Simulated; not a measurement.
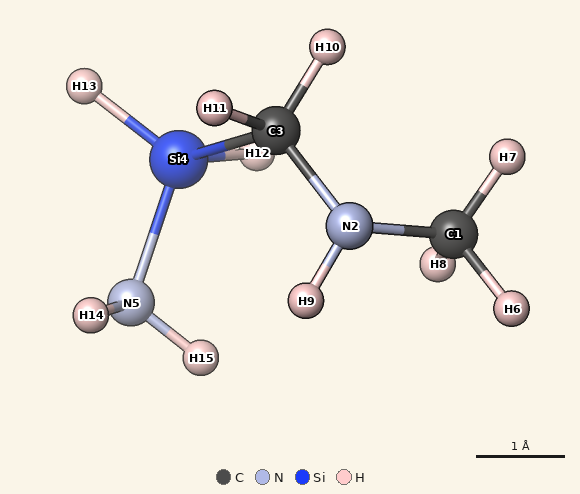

This is the input geometry for a relaxation of C$_{2}$H$_{10}$N$_{2}$Si. Style: ball-and-stick. Shown at a tilt.

The run was meant to prepare an end point of a later path (inversion) calculation, from a guessed geometry; whether the relaxed structure still is that end point isn't judged here.

All numbers below come from RKS CAM-B3LYP/6-31G.

Input file:
```yaml
crystal:
  periodic: [false, false, false]
  atoms:
    - { symbol: C, position_ang: [-1.4235, 0.8501, 0.9859] }
    - { symbol: "N", position_ang: [-0.0836, 1.1452, 0.6284] }
    - { symbol: C, position_ang: [0.7619, -0.0232, 0.801] }
    - { symbol: Si, position_ang: [0.7843, -1.2981, -0.5691] }
    - { symbol: "N", position_ang: [0.5767, -0.5476, -2.1005] }
    - { symbol: H, position_ang: [-2.0389, 1.8435, 0.889] }
    - { symbol: H, position_ang: [-1.5402, 0.5506, 2.0121] }
    - { symbol: H, position_ang: [-1.8998, 0.1813, 0.3002] }
    - { symbol: H, position_ang: [0.0004, 1.5307, -0.2768] }
    - { symbol: H, position_ang: [0.6166, -0.4937, 1.8117] }
    - { symbol: H, position_ang: [1.8149, 0.3481, 0.8628] }
    - { symbol: H, position_ang: [-0.4864, -2.1317, -0.408] }
    - { symbol: H, position_ang: [1.8816, -2.1158, -0.6114] }
    - { symbol: H, position_ang: [1.3076, 0.1374, -2.1817] }
    - { symbol: H, position_ang: [-0.2934, -0.0274, -2.1142] }
basis:
  gaussian: { orbitals: "6-31G" }
hamiltonian:
  xc: cam_b3lyp
relax:
  f_tol: 0.015
  max_steps: 40
output:
  orbitals: {}
```

Command:
```bash
dft run input.yaml --threads 1 --pin off --max-ram 2048MiB --backend cpu --events-out ev --progress --plain --runs-dir out
```

**What does the optimiser find from here?**

Over 12 accepted moves (13 points after the start) the energy falls by 27.5 kcal/mol. Largest force component: 3.6 eV/Å at the start, 0.011 eV/Å at the end. The line search rejected the trial step at point 4 of the run, counted from 0. The atom that moves furthest after the best rigid fit is H15 (1.00 Å). Largest moves by element: H 1.00 Å, N 0.27 Å, C 0.23 Å, Si 0.16 Å. Among the contacts that change: Si4–H13 1.369 → 1.509 Å, C1–H6 1.173 → 1.093 Å, C3–Si4 1.872 → 1.925 Å, Si4–N5 1.718 → 1.766 Å. Bond angles that change, for instance: Si4–N5–H14 106.4° → 123.6°, Si4–N5–H15 109.9° → 121.8°, H14–N5–H15 105.9° → 114.0°. Cost: 3.2 min on 1 thread of AMD EPYC (Zen 3), with other jobs on the host, peak memory 0.21 GiB.

History of the run:

```csv
step,"E − E(0), kcal/mol","largest force component, eV/Å",note
0,0.00,3.5943,
1,-19.94,1.5687,
2,-24.06,1.4001,
3,-26.53,0.4050,
4,-22.40,1.5211,rejected
5,-27.02,0.1934,
6,-27.26,0.0519,
7,-27.35,0.2193,
8,-27.41,0.1466,
9,-27.46,0.1344,
10,-27.50,0.0936,
11,-27.51,0.0898,
12,-27.52,0.0128,
13,-27.52,0.0115,
```

The structure at the end:

```xyz
15

C    -1.5176    0.8654    1.2001
N    -0.1702    1.1610    0.7352
C     0.8012    0.0666    0.8107
Si    0.6461   -1.2260   -0.6076
N     0.8005   -0.4139   -2.1683
H    -2.1433    1.7541    1.0861
H    -1.4885    0.6170    2.2665
H    -2.0134    0.0285    0.6780
H    -0.1443    1.6439   -0.1556
H     0.6997   -0.4255    1.7849
H     1.8148    0.4861    0.7935
H    -0.7153   -1.8537   -0.6364
H     1.6713   -2.3148   -0.4040
H     1.6303    0.0765   -2.4627
H     0.1068   -0.5158   -2.8910
```

After the run, drawn alike:

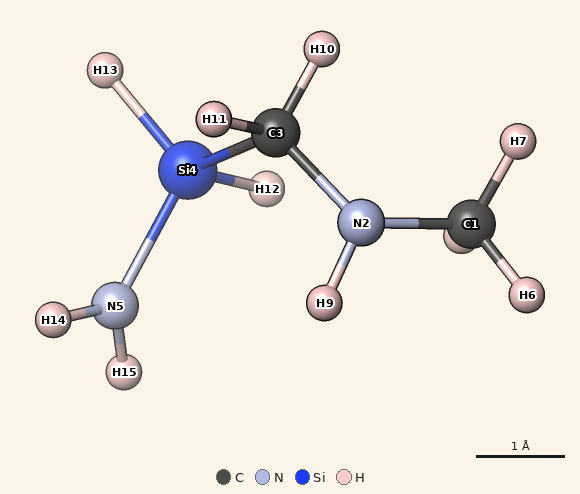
